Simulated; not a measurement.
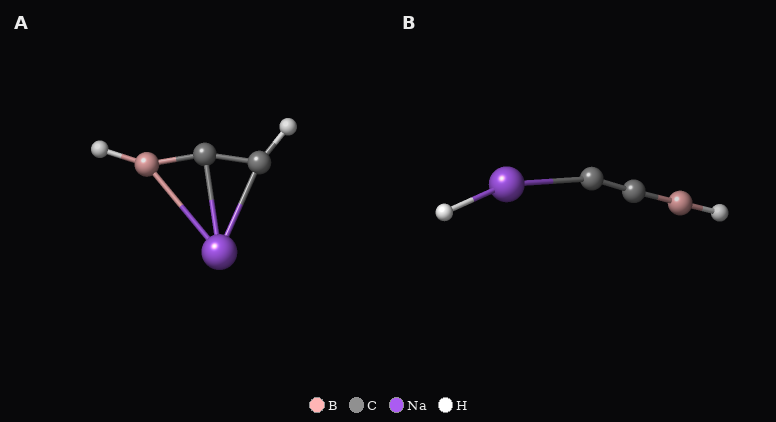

2 stationary structures of one formula. Geometries: PBE0-D4/def2-TZVP. Electronic energies: PBE-D4/def2-TZVPP, without zero-point energy. No frequency run is at hand to confirm each as a minimum.

Rank them by energy, lowest first.

Answer. A is lowest (Cs); B lies 214.8 kJ/mol above it.

Give E(B) − E(A) in kJ/mol at these levels too: PBE0-D4/def2-TZVPP; B3LYP-D4/def2-TZVPP; PBE0-D4/def2-TZVP; PBE-D4/def2-TZVPP; RHF-CCSD(T) (frozen core)/def2-TZVPP; r2SCAN-D4/def2-TZVPP; ωB97M-V/def2-TZVPP.

| level | E(B) − E(A) (kJ/mol) |
| --- | --- |
| PBE0-D4/def2-TZVPP | +242.2 |
| B3LYP-D4/def2-TZVPP | +209.7 |
| PBE0-D4/def2-TZVP | +241.7 |
| PBE-D4/def2-TZVPP | +214.8 |
| RHF-CCSD(T) (frozen core)/def2-TZVPP | +225.2 |
| r2SCAN-D4/def2-TZVPP | +230.9 |
| ωB97M-V/def2-TZVPP | +222.2 |

Time and hardware: 14 timed runs behind this (inputs of 6 atoms) took 1.6 to 27 s of wall time each (median 5 s), on 2 threads of Arm Neoverse V2. The hosts were shared, and the program was a development build.
